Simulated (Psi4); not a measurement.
## BSiH₄OF (charge +1): single-point calculation

BSiH₄OF, charge +1, multiplicity 2, computed with PBE/def2-SVPD, UKS (Psi4 1.11).

The geometry was optimised with PBE/def2-SVPD.

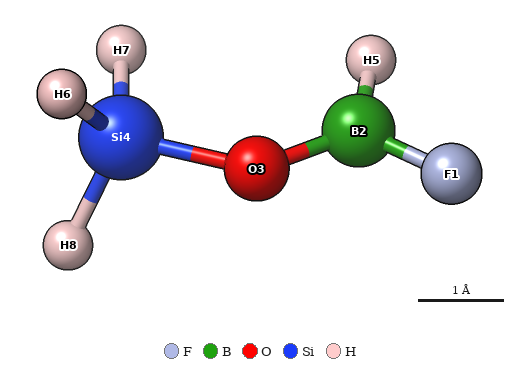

The input geometry (ball-and-stick view, seen at a tilt; atoms are numbered from 1 in the order of the input). Bond lengths as drawn: B–F 1.34 Å, B–H 1.21 Å, B–O 1.35 Å, H–Si 1.50 Å and O–Si 1.71 Å.

### The input (bfh4osi.py)
```python
import psi4

psi4.set_memory(1600000000)
psi4.set_num_threads(1)
psi4.set_output_file('run.log', False)

with open('bfh4osi.xyz') as f:
    atoms = ''.join(f.readlines()[2:])
geom = psi4.geometry('1 2\n' + atoms + 'symmetry c1')

options = {'reference': 'uks', 'd_convergence': 1e-06, 'maxiter': 100, 'soscf': True, 'soscf_start_convergence': 0.001}
psi4.set_options(options)

energy_value = psi4.energy("pbe/def2-SVPD", molecule=geom)
print(f'total energy {energy_value:.8f} hartree = {energy_value * 27.211386:.5f} eV')
for k, v in sorted(psi4.core.scalar_variables().items()):
    print(f'{k:45s} {v:18.10f}')
```

### File bfh4osi.xyz
```
8
BFH4OSi
F     -1.620821    -1.721268     1.440823
B     -0.692308    -0.795193     1.143069
O     -0.500950    -0.489980    -0.158856
Si     0.544146     0.596421    -0.958569
H     -0.077102    -0.283838     2.055250
H     -0.315225     1.555234    -1.722060
H      1.393719     1.321802     0.043685
H      1.392094    -0.211654    -1.890613
```

Machine: 1 thread of AMD EPYC (Zen 3), 176 GiB of memory available, shared host.

Run as:
```bash
python bfh4osi.py
```

### The program's output
```
:01:09:53,40 INFO     [psi4.driver.driver:534] Return energy(): -490.9294200545571

    h
    h
    h

    -----------------------------------------------------------------------

    Memory:     1.5 GiB
    Threads:    1
                ecpint, einsums, f̶o̶r̶t̶e̶, gauxc, gcp, g̶d̶m̶a̶, geometric, g̶p̶u̶_̶d̶f̶c̶c̶,
                i̶n̶t̶e̶g̶r̶a̶t̶o̶r̶x̶x̶, i̶p̶i̶, libefp, m̶d̶i̶, m̶p̶2̶d̶, m̶r̶c̶c̶, ooo,
                o̶p̶e̶n̶f̶e̶r̶m̶i̶o̶n̶p̶s̶i̶4̶, pcmsolver, p̶s̶i̶4̶f̶o̶c̶k̶c̶i̶, p̶s̶i̶x̶a̶s̶,
                p̶y̶e̶i̶n̶s̶u̶m̶s̶, r̶e̶s̶p̶, s̶i̶m̶i̶n̶t̶, s̶n̶s̶m̶p̶2̶,
                v̶2̶r̶d̶m̶_̶c̶a̶s̶s̶c̶f̶

   => Loading Basis Set <=

    Name: DEF2-SVPD
    Role: ORBITAL
    Keyword: BASIS

         ---------------------------------------------------------
                                   SCF
                              UKS Reference
                        1 Threads,   1525 MiB Core
         ---------------------------------------------------------

  ==> Geometry <==

    Molecular point group: c1
    Full point group: C1

    Geometry (in Angstrom), charge = 1, multiplicity = 2:

       Center              X                  Y                   Z               Mass
    ------------   -----------------  -----------------  -----------------  -----------------
         F           -1.251747393356    -1.334054578362     1.324512945252    18.998403162730
         B           -0.323234393356    -0.407979578362     1.026758945252    11.009305360000
         O           -0.131876393356    -0.102766578362    -0.275166054748    15.994914619570
         SI           0.913219606644     0.983634421638    -1.074879054748    27.976926534650
         H            0.291971606644     0.103375421638     1.938939945252     1.007825032230
         H            0.053848606644     1.942447421638    -1.838370054748     1.007825032230
         H            1.762792606644     1.709015421638    -0.072625054748     1.007825032230
         H            1.761167606644     0.175559421638    -2.006923054748     1.007825032230

  Running in c1 symmetry.

  Rotational constants: A =      1.26739  B =      0.08026  C =      0.07761 [cm^-1]
  Rotational constants: A =  37995.47185  B =   2406.22254  C =   2326.59434 [MHz]
  Nuclear repulsion =  149.227991379158311

  Charge       = 1
  Multiplicity = 2
  Electrons    = 39
  Nalpha       = 20
  Nbeta        = 19

  ==> Algorithm <==

  SCF Algorithm Type is DF.
  DIIS enabled.
  MOM disabled.
  Fractional occupation disabled.
  Guess Type is SAD.
  Energy threshold   = 1.00e-06
  Density threshold  = 1.00e-06
  Integral threshold = 1.00e-12

  ==> Primary Basis <==

  Basis Set: DEF2-SVPD
    Blend: DEF2-SVPD
    Number of shells: 52
    Number of basis functions: 122
    Number of Cartesian functions: 130
    Spherical Harmonics?: true
    Max angular momentum: 2

  ==> DFT Potential <==

   => LibXC <=

    Version 7.1.2

   => Composite Functional: PBE <=

    PBE GGA Exchange-Correlation Functional

    Deriv               =              1
    GGA                 =           TRUE
    Meta                =          FALSE

    Exchange Hybrid     =          FALSE
    MP2 Hybrid          =          FALSE

   => Exchange Functionals <=

    1.0000     XC_GGA_X_PBE

   => Correlation Functionals <=

    1.0000     XC_GGA_C_PBE

   => LibXC Density Thresholds  <==

    XC_GGA_C_PBE:  1.00E-12
    XC_GGA_X_PBE:  1.00E-15

   => Molecular Quadrature <=

    Radial Scheme          =       TREUTLER
    Pruning Scheme         =           NONE
    Nuclear Scheme         =       TREUTLER

    Blocking Scheme        =         OCTREE
    BS radius alpha        =              1
    Pruning alpha          =              1
    Radial Points          =             75
    Spherical Points       =            302
    Total Points           =         174275
    Total Blocks           =           1352
    Max Points             =            256
    Max Functions          =            120
    Weights Tolerance      =       1.00E-15

   => Loading Basis Set <=

    Name: (DEF2-SVPD AUX)
    Role: JKFIT
    Keyword: DF_BASIS_SCF

  ==> Integral Setup <==

  DFHelper Memory: AOs need 0.051 GiB; user supplied 0.582 GiB.
  SCF_SUBTYPE=INCORE selected. In-core MEM_DF algorithm will be used.
  Using in-core AOs.

  ==> MemDFJK: Density-Fitted J/K Matrices <==

    J tasked:                   Yes
    K tasked:                    No
    wK tasked:                   No
    Memory [MiB]:               596
    Algorithm:                 Core
    Schwarz Cutoff:           1E-12
    Mask sparsity (%):       2.0290
    Fitting Condition:        1E-10

   => Auxiliary Basis Set <=

  Basis Set: (DEF2-SVPD AUX)
    Blend: DEF2-UNIVERSAL-JKFIT
    Number of shells: 137
    Number of basis functions: 429
    Number of Cartesian functions: 510
    Spherical Harmonics?: true
    Max angular momentum: 4

  Cached 100.0% of DFT collocation blocks in 0.535 [GiB].

  Minimum eigenvalue in the overlap matrix is 2.1660324807E-04.
  Reciprocal condition number of the overlap matrix is 2.6626875391E-05.
    Using symmetric orthogonalization.

  ==> Pre-Iterations <==

  SCF Guess: Superposition of Atomic Densities via on-the-fly atomic UHF (no occupation information).

   -------------------------
    Irrep   Nso     Nmo
   -------------------------
     A        122     122
   -------------------------
    Total     122     122
   -------------------------

  ==> Iterations <==

                           Total Energy        Delta E     RMS |[F,P]|

   @DF-UKS iter SAD:  -490.75933314743799   -4.90759e+02   0.00000e+00
   @DF-UKS iter   1:  -490.65861485406163    1.00718e-01   6.22949e-03 DIIS/ADIIS
   @DF-UKS iter   2:  -488.35606883036047    2.30255e+00   1.82632e-02 DIIS/ADIIS
   @DF-UKS iter   3:  -490.76396494697400   -2.40790e+00   4.06263e-03 DIIS/ADIIS
   @DF-UKS iter   4:  -490.79664393414350   -3.26790e-02   4.09984e-03 DIIS/ADIIS
   @DF-UKS iter   5:  -490.90466210019980   -1.08018e-01   1.58673e-03 DIIS/ADIIS
   @DF-UKS iter   6:  -490.88811783992486    1.65443e-02   1.26789e-03 DIIS/ADIIS
   @DF-UKS iter   7:  -490.88222104243897    5.89680e-03   1.47367e-03 DIIS/ADIIS
   @DF-UKS iter   8:  -490.91896175916520   -3.67407e-02   7.64155e-04 DIIS/ADIIS
   @DF-UKS iter   9:  -490.92560448482232   -6.64273e-03   4.69708e-04 SOKS, nmicro=5
   @DF-UKS iter  10:  -490.92924888920572   -3.64440e-03   1.14293e-04 SOKS, nmicro=5
   @DF-UKS iter  11:  -490.92928692237592   -3.80332e-05   8.61690e-05 SOKS, nmicro=5
   @DF-UKS iter  12:  -490.92941157176307   -1.24649e-04   1.97739e-05 SOKS, nmicro=5
   @DF-UKS iter  13:  -490.92941862362471   -7.05186e-06   8.63585e-06 SOKS, nmicro=5
   @DF-UKS iter  14:  -490.92941957974705   -9.56122e-07   4.41192e-06 SOKS, nmicro=5
   @DF-UKS iter  15:  -490.92941998301342   -4.03266e-07   2.80759e-06 SOKS, nmicro=5
   @DF-UKS iter  16:  -490.92942005455711   -7.15437e-08   8.09335e-07 SOKS, nmicro=conv
  Energy and wave function converged.

  ==> Post-Iterations <==

   Electrons on quadrature grid:
      Nalpha   =   19.9999992928 ; deviation = -7.072e-07
      Nbeta    =   18.9999961008 ; deviation = -3.899e-06
      Ntotal   =   38.9999953936 ; deviation = -4.606e-06

   @Spin Contamination Metric:   3.262792704E-03
   @S^2 Expected:                7.500000000E-01
   @S^2 Observed:                7.532627927E-01
   @S   Expected:                5.000000000E-01
   @S   Observed:                5.000000000E-01

    Orbital Energies [Eh]
    ---------------------

    Alpha Occupied:

       1A    -65.694023     2A    -24.503372     3A    -19.078916
       4A     -6.849325     5A     -5.340386     6A     -3.758167
       7A     -3.755047     8A     -3.751732     9A     -1.312868
      10A     -1.201425    11A     -0.800002    12A     -0.712110
      13A     -0.686442    14A     -0.669340    15A     -0.638281
      16A     -0.593114    17A     -0.591661    18A     -0.566521
      19A     -0.555265    20A     -0.526569

    Alpha Virtual:

      21A     -0.264545    22A     -0.246636    23A     -0.195301
      24A     -0.194382    25A     -0.178824    26A     -0.144515
      27A     -0.123878    28A     -0.105823    29A     -0.089800
      30A     -0.087918    31A     -0.074975    32A     -0.068187
      33A     -0.044710    34A     -0.033510    35A     -0.018806
      36A     -0.004334    37A      0.010448    38A      0.027666
      39A      0.036666    40A      0.051444    41A      0.053906
      42A      0.070339    43A      0.072167    44A      0.076998
      45A      0.091673    46A      0.098779    47A      0.106889
      48A      0.107730    49A      0.125170    50A      0.148394
      51A      0.158464    52A      0.159390    53A      0.160785
      54A      0.175229    55A      0.195320    56A      0.209518
      57A      0.219273    58A      0.227869    59A      0.245222
      60A      0.275517    61A      0.275630    62A      0.299350
      63A      0.311022    64A      0.319750    65A      0.339082
      66A      0.346061    67A      0.348183    68A      0.379406
      69A      0.383726    70A      0.407599    71A      0.428804
      72A      0.451550    73A      0.501530    74A      0.514910
      75A      0.519140    76A      0.551855    77A      0.604085
      78A      0.620162    79A      0.627773    80A      0.657055
      81A      0.687549    82A      0.707017    83A      0.752725
      84A      0.795688    85A      0.796891    86A      0.848911
      87A      0.901101    88A      0.914859    89A      0.993582
      90A      1.061735    91A      1.138353    92A      1.201513
      93A      1.232152    94A      1.287487    95A      1.302504
      96A      1.339063    97A      1.377593    98A      1.431573
      99A      1.459781   100A      1.471441   101A      1.488815
     102A      1.579713   103A      1.583997   104A      1.605423
     105A      1.621150   106A      1.675925   107A      1.709320
     108A      1.811660   109A      1.931554   110A      1.944393
     111A      1.964377   112A      2.251767   113A      2.458064
     114A      2.493895   115A      2.575100   116A      2.804077
     117A      2.973801   118A      3.016820   119A      3.085121
     120A      3.103468   121A      3.294780   122A      3.525984

    Beta Occupied:

       1A    -65.693806     2A    -24.500783     3A    -19.070957
       4A     -6.849126     5A     -5.340192     6A     -3.758081
       7A     -3.754275     8A     -3.751747     9A     -1.307457
      10A     -1.185606    11A     -0.793769    12A     -0.697891
      13A     -0.671425    14A     -0.654819    15A     -0.633835
      16A     -0.587284    17A     -0.576946    18A     -0.546244
      19A     -0.526652

    Beta Virtual:

      20A     -0.519804    21A     -0.261699    22A     -0.242682
      23A     -0.190423    24A     -0.184409    25A     -0.174027
      26A     -0.139046    27A     -0.116890    28A     -0.098276
      29A     -0.086154    30A     -0.084684    31A     -0.073072
      32A     -0.060797    33A     -0.040640    34A     -0.030041
      35A     -0.015066    36A     -0.003323    37A      0.013736
      38A      0.033358    39A      0.041813    40A      0.053505
      41A      0.057757    42A      0.074440    43A      0.078252
      44A      0.080217    45A      0.093206    46A      0.104271
      47A      0.109965    48A      0.112619    49A      0.128948
      50A      0.152053    51A      0.161501    52A      0.164519
      53A      0.164638    54A      0.179557    55A      0.199764
      56A      0.213808    57A      0.225025    58A      0.230106
      59A      0.250472    60A      0.277526    61A      0.278891
      62A      0.305559    63A      0.315525    64A      0.323138
      65A      0.342929    66A      0.348556    67A      0.353332
      68A      0.381743    69A      0.387374    70A      0.414693
      71A      0.433159    72A      0.453516    73A      0.504847
      74A      0.517812    75A      0.524398    76A      0.557768
      77A      0.607321    78A      0.626386    79A      0.629331
      80A      0.658542    81A      0.694482    82A      0.714214
      83A      0.775232    84A      0.802580    85A      0.804154
      86A      0.857359    87A      0.910526    88A      0.919224
      89A      0.999112    90A      1.083106    91A      1.144010
      92A      1.209404    93A      1.239028    94A      1.308006
      95A      1.316391    96A      1.342417    97A      1.390363
      98A      1.439753    99A      1.472072   100A      1.493966
     101A      1.502836   102A      1.588340   103A      1.598385
     104A      1.630297   105A      1.634958   106A      1.683762
     107A      1.728297   108A      1.820045   109A      1.951479
     110A      1.962889   111A      1.971259   112A      2.275508
     113A      2.477994   114A      2.518101   115A      2.584448
     116A      2.821693   117A      2.984993   118A      3.022510
     119A      3.094074   120A      3.105993   121A      3.303697
     122A      3.530702

    Final Occupation by Irrep:
              A
    DOCC [    19 ]
    SOCC [     1 ]
    NA   [    20 ]
    NB   [    19 ]

  @DF-UKS Final Energy:  -490.92942005455711

   => Energetics <=

    Nuclear Repulsion Energy =            149.2279913791583112
    One-Electron Energy =                -965.9862347105583922
    Two-Electron Energy =                 370.5871099664377084
    DFT Exchange-Correlation Energy =     -44.7582866895947333
    Empirical Dispersion Energy =           0.0000000000000000
    VV10 Nonlocal Energy =                  0.0000000000000000
    Total Energy =                       -490.9294200545571130

  UHF NO Occupations:
  HONO-2 :   18  A 1.9996033
  HONO-1 :   19  A 1.9991896
  HONO-0 :   20  A 1.0000000
  LUNO+0 :   21  A 0.0008104
  LUNO+1 :   22  A 0.0003967
  LUNO+2 :   23  A 0.0002483
  LUNO+3 :   24  A 0.0000579

Computation Completed

Properties will be evaluated at   0.000000,   0.000000,   0.000000 [a0]

Properties computed using the SCF density matrix

 Multipole Moments:

 ------------------------------------------------------------------------------------
     Multipole            Electronic (a.u.)      Nuclear  (a.u.)        Total (a.u.)
 ------------------------------------------------------------------------------------

 L = 1.  Multiply by 2.5417464519 to convert [e a0] to [Debye]
 Dipole X            :         -3.1924364            5.1361722            1.9437358
 Dipole Y            :         -3.1907790            5.3531365            2.1623575
 Dipole Z            :          1.0902960           -4.1086467           -3.0183507
 Magnitude           :                                                    4.1909831

 ------------------------------------------------------------------------------------

	total time  =        109 seconds =       1.82 minutes
```

### Standard output
```
total energy -490.92942005 hartree = -13358.86995 eV
CURRENT ENERGY                                   -490.9294200546
CURRENT REFERENCE ENERGY                         -490.9294200546
DD SOLVATION ENERGY                                 0.0000000000
DFT FUNCTIONAL TOTAL ENERGY                      -490.9294200546
DFT TOTAL ENERGY                                 -490.9294200546
DFT VV10 ENERGY                                     0.0000000000
DFT XC ENERGY                                     -44.7582866896
GRID ELECTRONS ALPHA                               19.9999992928
GRID ELECTRONS BETA                                18.9999961008
GRID ELECTRONS TOTAL                               38.9999953936
NUCLEAR REPULSION ENERGY                          149.2279913792
ONE-ELECTRON ENERGY                              -965.9862347106
PCM POLARIZATION ENERGY                             0.0000000000
PE ENERGY                                           0.0000000000
SCF ITERATION ENERGY                             -490.9294200546
SCF ITERATIONS                                     16.0000000000
SCF TOTAL ENERGY                                 -490.9294200546
TWO-ELECTRON ENERGY                               370.5871099664
XC GRID RADIAL POINTS                              75.0000000000
XC GRID SPHERICAL POINTS                          302.0000000000
XC GRID TOTAL POINTS                           174275.0000000000
```

### Summary

| quantity | value |
| --- | --- |
| outcome | converged |
| total energy | −490.929420 hartree |
| basis functions | 122 |
| ⟨S²⟩ | 0.753 |
| wall time | 1.8 min |
| peak memory | 0.81 GiB |
